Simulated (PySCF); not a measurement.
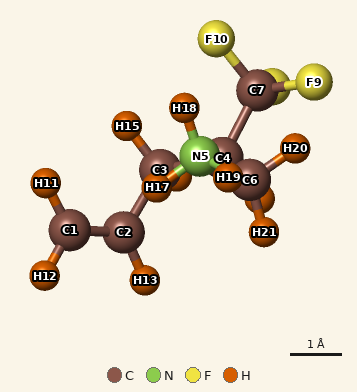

C$_{6}$H$_{11}$F$_{3}$N (charge +1), before the relaxation. A ball-and-stick model, seen from a free direction.

The start comes from GFN2-xTB.

All numbers below come from PBE0-D3(BJ)/def2-SVP geometry optimisation, gas phase (PySCF).

```xyz
21

C     2.3197   -1.3745    0.0636
C     1.8167   -0.4351    0.8512
C     1.2051    0.8357    0.3276
C    -0.3256    0.6791    0.2903
N    -0.6560   -0.5532   -0.4815
C    -1.8985   -1.2470   -0.0795
C    -0.9878    1.9003   -0.3792
F    -0.6159    3.0304    0.1876
F    -2.3199    1.8116   -0.3277
F    -0.6533    1.9349   -1.6778
H     2.4055   -1.2486   -1.0057
H     2.7503   -2.2756    0.4646
H     1.7970   -0.5663    1.9232
H     1.4642    1.6757    0.9727
H     1.5767    1.0513   -0.6769
H    -0.7326    0.5842    1.3036
H     0.1759   -1.1801   -0.3357
H    -0.7005   -0.3279   -1.4864
H    -2.0379   -2.1361   -0.6909
H    -2.7610   -0.5957   -0.2081
H    -1.8308   -1.5461    0.9645
```

Predict the outcome.

Answer. The energy falls by 7.85 kJ/mol in 5 geometry steps. Largest force component: 0.89 eV/Å at the start, 0.012 eV/Å at the end. H11 moves most after the best rigid fit: 0.24 Å. By element the largest moves are H 0.24 Å, C 0.17 Å, F 0.12 Å, N 0.05 Å. Among the contacts that change: C1–H12 1.076 → 1.093 Å, C1–H11 1.080 → 1.096 Å, C1–C2 1.325 → 1.338 Å, N5–H17 1.052 → 1.042 Å.

Step by step:

```json
{"step": "0", "E − E(0), kJ/mol": "0.00", "largest force component, eV/Å": "0.8867"}
{"step": "1", "E − E(0), kJ/mol": "-7.32", "largest force component, eV/Å": "0.2082"}
{"step": "2", "E − E(0), kJ/mol": "-7.60", "largest force component, eV/Å": "0.1319"}
{"step": "3", "E − E(0), kJ/mol": "-7.68", "largest force component, eV/Å": "0.1272"}
{"step": "4", "E − E(0), kJ/mol": "-7.82", "largest force component, eV/Å": "0.0284"}
{"step": "5", "E − E(0), kJ/mol": "-7.85", "largest force component, eV/Å": "0.0124"}
```

The structure at the end:

```xyz
21

C     2.4834   -1.3465    0.0791
C     1.8417   -0.4443    0.8310
C     1.2075    0.8005    0.2880
C    -0.3184    0.6736    0.2892
N    -0.7020   -0.5647   -0.4581
C    -1.9969   -1.2047   -0.1055
C    -1.0095    1.8780   -0.3522
F    -0.5782    2.9933    0.1932
F    -2.3306    1.8039   -0.2101
F    -0.7424    1.8927   -1.6642
H     2.6430   -1.1964   -0.9952
H     2.9225   -2.2444    0.5218
H     1.7466   -0.6140    1.9109
H     1.4635    1.6772    0.9018
H     1.5584    1.0107   -0.7359
H    -0.7018    0.5665    1.3155
H     0.0827   -1.2279   -0.2862
H    -0.6701   -0.3528   -1.4661
H    -2.1174   -2.1091   -0.7145
H    -2.8146   -0.5033   -0.3012
H    -1.9762   -1.4714    0.9580
```

The end point in the same view:

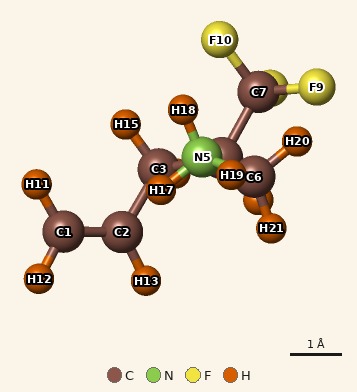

Time and hardware: the PBE0-D3(BJ)/def2-SVP geometry optimisation behind this (21 atoms in its input) took 3 min on one thread (processor not recorded).
